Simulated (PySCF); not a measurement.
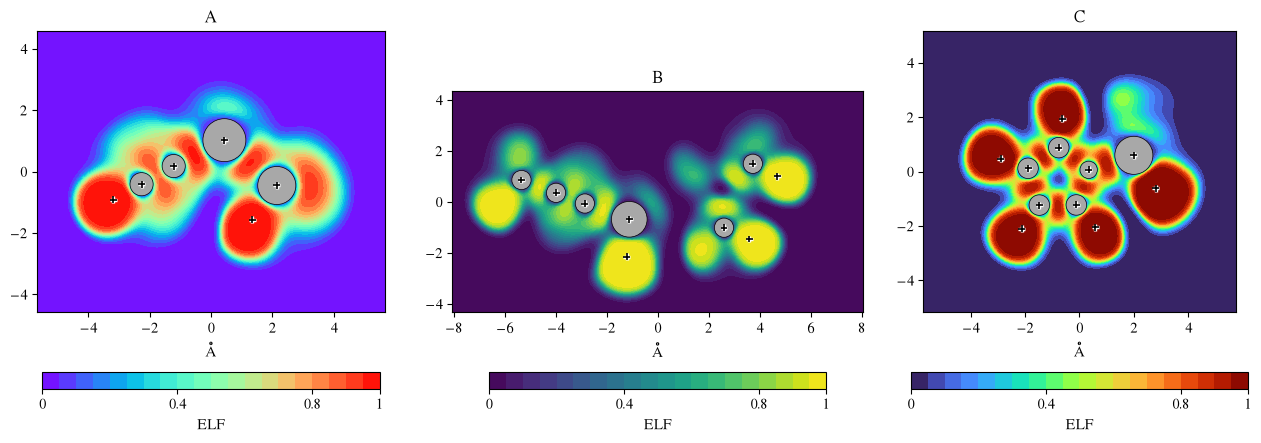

The electron localisation function of 3 systems, each on a plane through atoms (crosses mark nuclei in the plane; grey discs cover the cores).

The calculation used PBE0/pcSseg-1, SCF density, gas phase, non-relativistic (PySCF).

System 1: C₄H₉PSi₂, the plane of atoms C2, Si3 and P7. Geometry: GFN2-xTB.

```xyz
16

C     3.0633   -0.2888   -1.3354
C     2.2932   -0.2447   -0.4125
Si    1.0550   -0.1179    0.9610
C    -0.4265   -1.2634    0.5458
C    -1.3513   -0.5969   -0.4716
Si   -1.7587    1.1996    0.0577
P     0.1103    1.9283    1.0646
H     3.7461   -0.3395   -2.1349
H     1.7004   -0.4585    2.2334
H    -0.9832   -1.4591    1.4652
H    -0.0842   -2.2305    0.1742
H    -2.2625   -1.1837   -0.5967
H    -0.8544   -0.5802   -1.4451
H    -2.8296    1.2141    1.0607
H    -2.1338    2.0201   -1.0953
H     0.7084    2.4098   -0.0826
```

System 2: C₅H₁₄BNSi₂ (SMILES CC#C[SiH2][SiH2]NB(C)C), the plane of atoms C3, Si4 and H14. Geometry: GFN2-xTB.

```xyz
23

C     4.9229    2.1008   -0.1357
C     3.7759    1.2367    0.0416
C     2.8207    0.5160    0.1902
Si    1.3414   -0.5650    0.4299
Si   -0.0713   -0.4299   -1.3945
N    -1.6883   -0.0026   -0.8787
B    -2.5421   -0.6076    0.0519
C    -2.1064   -1.9387    0.7982
C    -3.9330    0.0820    0.4001
H     4.7419    2.8015   -0.9510
H     5.1098    2.6635    0.7791
H     5.8060    1.5062   -0.3699
H     0.7375   -0.1294    1.7019
H     1.8705   -1.9230    0.6540
H    -0.1622   -1.6777   -2.1736
H     0.2620    0.6379   -2.3524
H    -2.0481    0.8345   -1.3135
H    -1.8278   -1.7186    1.8283
H    -1.2584   -2.4382    0.3341
H    -2.9231   -2.6563    0.8521
H    -4.3268    0.6857   -0.4161
H    -4.7013   -0.6335    0.6833
H    -3.8046    0.7519    1.2508
```

System 3: C₅H₈N₂Si (SMILES C=N[SiH2]n1cccc1), the plane of atoms C7, C8 and H16. Geometry: GFN2-xTB.

```yaml
atoms:
  - { symbol: C, position_ang: [3.1292, 0.7846, -0.3494] }
  - { symbol: N, position_ang: [2.0673, 0.2018, -0.6408] }
  - { symbol: Si, position_ang: [1.1066, -1.0489, 0.0464] }
  - { symbol: N, position_ang: [-0.4882, -0.3395, 0.1029] }
  - { symbol: C, position_ang: [-1.0974, 0.3309, -0.9229] }
  - { symbol: C, position_ang: [-2.3603, 0.6775, -0.5529] }
  - { symbol: C, position_ang: [-2.5478, 0.1987, 0.7660] }
  - { symbol: C, position_ang: [-1.3894, -0.4162, 1.1298] }
  - { symbol: H, position_ang: [3.7337, 0.5768, 0.5381] }
  - { symbol: H, position_ang: [3.5083, 1.5614, -1.0099] }
  - { symbol: H, position_ang: [1.1633, -2.1160, -0.9506] }
  - { symbol: H, position_ang: [1.3762, -1.5188, 1.4060] }
  - { symbol: H, position_ang: [-0.5687, 0.5101, -1.8375] }
  - { symbol: H, position_ang: [-3.0785, 1.2099, -1.1457] }
  - { symbol: H, position_ang: [-3.4333, 0.3044, 1.3625] }
  - { symbol: H, position_ang: [-1.1285, -0.9077, 2.0466] }
```

Match each panel to its system.

Answer. Panel A is system 1, C₄H₉PSi₂: the plane holds C, Si, P and H. C–C (1.20 Å): the ELF peaks at about 0.85 between the atoms; a short, multiple covalent bond. Panel B is system 2, C₅H₁₄BNSi₂: the plane holds C, Si and H. C–C (1.21 Å): the ELF peaks at about 0.85 between the atoms; a short, multiple covalent bond. Panel C is system 3, C₅H₈N₂Si: the plane holds Si, N, C and H. C–C (1.36 Å): the ELF peaks at about 0.95 between the atoms: localised, covalent bonding.

Timing: 3 timed runs behind this (PBE0/pcSseg-1 NMR shielding; inputs of 16 to 23 atoms) took 43 to 64 s of wall time each, on one thread of Arm Neoverse V1 or Arm Neoverse V2. The hosts were shared, so the times are rough.
